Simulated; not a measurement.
# Is the response still linear at 0.4 V/Å? 1T-HfS2 bilayer, AB

The dipole of a slab grows in proportion to a weak field along its normal. Does the weak-field slope carry to a strong field?

**Method.** Plane waves with PAW datasets (the program's set soft_2), PBE-D3(BJ); atoms held at their relaxed places, 18 Å of vacuum, dipole correction, cell area 11.31 Å², 18×18 k-points, smearing 0.02585 eV. Without field the slab has a gap of 1.04 eV.

```tsv
run	field (V/Å)	dipole (e·Å)
run 1	−0.10	−0.05929
run 2	−0.05	−0.02964
run 3	0.00	0.00000
run 4	0.05	0.02964
run 5	0.10	0.05928
run 6	0.40	?
```

**Question.** What value belongs in the row marked “?”, and how far can the other rows tell?

A least-squares line through the 5 rows shown has slope 0.592840 and intercept −0.000002; no row lies more than 0.00001 e·Å off it. A perfect conductor with that slope would be 180.95 × 0.59284 / 11.31 = 9.48 Å thick. At 0.40 it gives 0.592840 × 0.40 + (−0.000002) = 0.23713 e·Å, beyond the rows fitted. Rounding and scatter of the rows alone allow about ±0.00002 e·Å there.

The run itself gives 0.23740 e·Å: a miss of +0.00027 e·Å. That is under 1 % of the induced dipole, so the response is still linear.

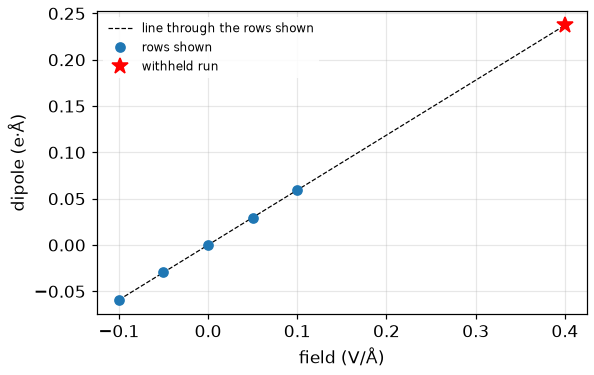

The fit and the withheld run.

**Limits.** Ions are held, so this is the electronic response. Of the series that stay linear within 1 %, this collection keeps about one in seven, and it keeps all that bend. Spin-orbit coupling is left out, which changes the bands of elements this heavy.

Wall times in the study that this comes from, which may hold more runs than are used here (PBE-D3(BJ), HfS2, 6 atoms, cutoff 420 eV), all on 4 threads of Arm Neoverse N1, shared host:

| run | k-mesh | runs | wall time |
| --- | --- | --- | --- |
| cell relaxation | 12×12×1 | 1 | 2.1 min |
| SCF, bands and DOS | 18×18×1 | 1 | 45 s |
| SCF and bands | 18×18×1 | 10 | 48 to 53 s each |

[Logs are printed without paths, hosts, clocks, repeated set-up lines and the standing remarks that a program may print on its own settings, such as how far it seeks lower states.]
